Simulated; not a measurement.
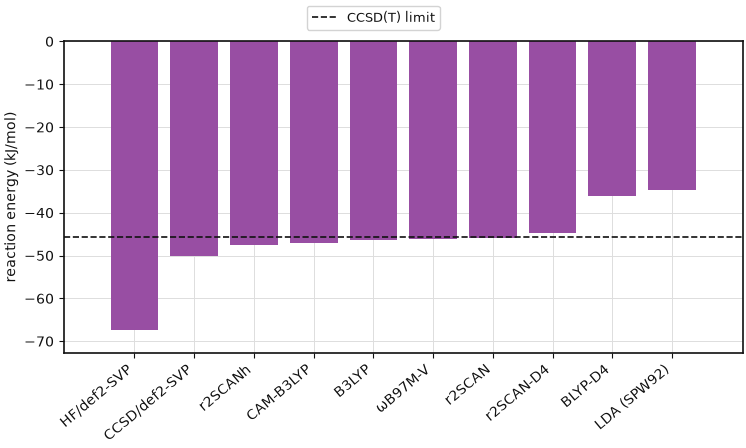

Electronic reaction energy of Ge₂H₄Cl₂ ([Cl][GeH]([Cl])[GeH3]) + HI (I) → GeH₃I ([GeH3][I]) + GeH₂Cl₂ ([Cl][GeH2][Cl]) (SMILES in brackets) at several levels (functionals in def2-TZVPP unless a basis is named), isolated molecules at PBE0-D4 triple-zeta geometries, minima by their frequencies, no zero-point or thermal terms. The line is frozen-core CCSD(T) at the basis limit (MP2 extrapolated from triple and quadruple zeta, plus CCSD(T) less MP2 in a smaller set). No dispersion term is added to r2SCANh, CAM-B3LYP, B3LYP and r2SCAN. The distance of HF/def2-SVP and CCSD/def2-SVP to the limit includes basis error. Core potentials past Kr.

What do zero-point energy and temperature add?

Answer. Zero-point change 7.5 kJ/mol; at 298.15 K and 1 bar the CCSD(T) limit plus thermal terms gives an enthalpy of reaction of −42.6 and a free energy of −41.1 kJ/mol (harmonic PBE0-D4 modes, ideal gas).

Give the values.

Answer.
| level | kJ/mol | less CCSD(T) limit |
| --- | --- | --- |
| HF/def2-SVP | −67.4 | −21.6 |
| CCSD/def2-SVP | −50.1 | −4.3 |
| r2SCANh | −47.4 | −1.7 |
| CAM-B3LYP | −47.0 | −1.3 |
| B3LYP | −46.4 | −0.7 |
| ωB97M-V | −46.2 | −0.5 |
| r2SCAN | −45.8 | −0.1 |
| r2SCAN-D4 | −44.7 | 1.0 |
| BLYP-D4 | −36.0 | 9.7 |
| LDA (SPW92) | −34.8 | 10.9 |
| CCSD(T) limit | −45.7 | 0.0 |

Caveats: no scalar relativity up to krypton; outer-core shells are correlated without core-valence functions, which makes the correlated values less sure; spin-orbit coupling is left out, and with I it can shift these values.
